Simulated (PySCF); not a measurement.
```yaml
atoms:
  - { symbol: C, position_ang: [-1.0600, 1.3558, 1.3357] }
  - { symbol: C, position_ang: [-0.5995, 0.6647, 0.0635] }
  - { symbol: C, position_ang: [-1.2975, -0.6827, -0.1712] }
  - { symbol: C, position_ang: [-1.2492, -1.4891, 1.0226] }
  - { symbol: N, position_ang: [-1.2079, -2.1499, 1.9551] }
  - { symbol: C, position_ang: [-0.5431, -1.4214, -1.2867] }
  - { symbol: N, position_ang: [0.8598, -1.1242, -1.1225] }
  - { symbol: Si, position_ang: [1.2303, 0.1378, -0.0261] }
  - { symbol: P, position_ang: [2.5549, 1.6644, -0.9938] }
  - { symbol: H, position_ang: [-2.1334, 1.5459, 1.3125] }
  - { symbol: H, position_ang: [-0.8436, 0.7446, 2.2093] }
  - { symbol: H, position_ang: [-0.5488, 2.3097, 1.4484] }
  - { symbol: H, position_ang: [-0.8367, 1.3089, -0.7897] }
  - { symbol: H, position_ang: [-2.3524, -0.5506, -0.4407] }
  - { symbol: H, position_ang: [-0.7236, -2.5011, -1.2232] }
  - { symbol: H, position_ang: [-0.9009, -1.0724, -2.2650] }
  - { symbol: H, position_ang: [1.4879, -1.6717, -1.6831] }
  - { symbol: H, position_ang: [1.7045, -0.3504, 1.2831] }
  - { symbol: H, position_ang: [2.7566, 2.3795, 0.1711] }
  - { symbol: H, position_ang: [3.6974, 0.9130, -0.8024] }
```

Geometry: GFN2-xTB.

Computed with PySCF, PBE0/pcSseg-1, SCF density, gas phase, non-relativistic.

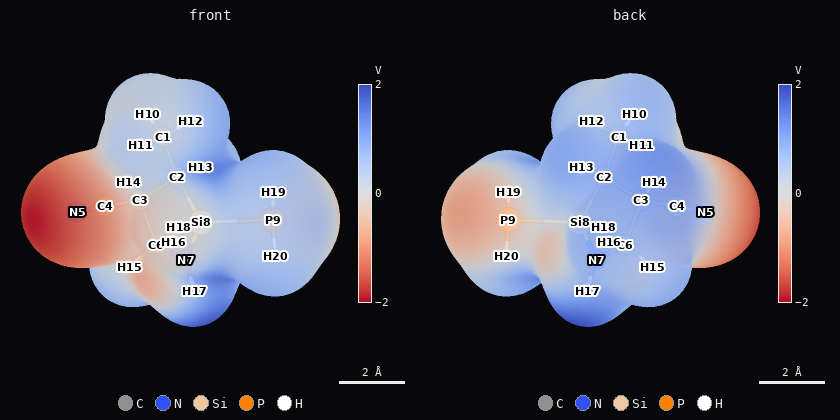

C5H11N2PSi. The electrostatic potential painted on the density surface at 0.002 e/bohr³, seen from the front and from behind; red is negative and blue positive.

### Which sites attract a positive test charge, and which a negative one?

A positive charge is drawn to the negative regions and a negative charge to the positive ones. The most negative region (about −1.9 V) lies over N5, the most positive (about +1.8 V) over H17. N5 is a likely acceptor of a hydrogen bond.

### How polar is the molecule by this calculation?

Its dipole moment is 3.09 D.

Run time: the PBE0/pcSseg-1 NMR shielding run behind this (20 atoms in its input) took 1.7 min on one thread of Arm Neoverse N1, with a peak memory of 1 GiB. The host was shared with other jobs, which can slow a run.
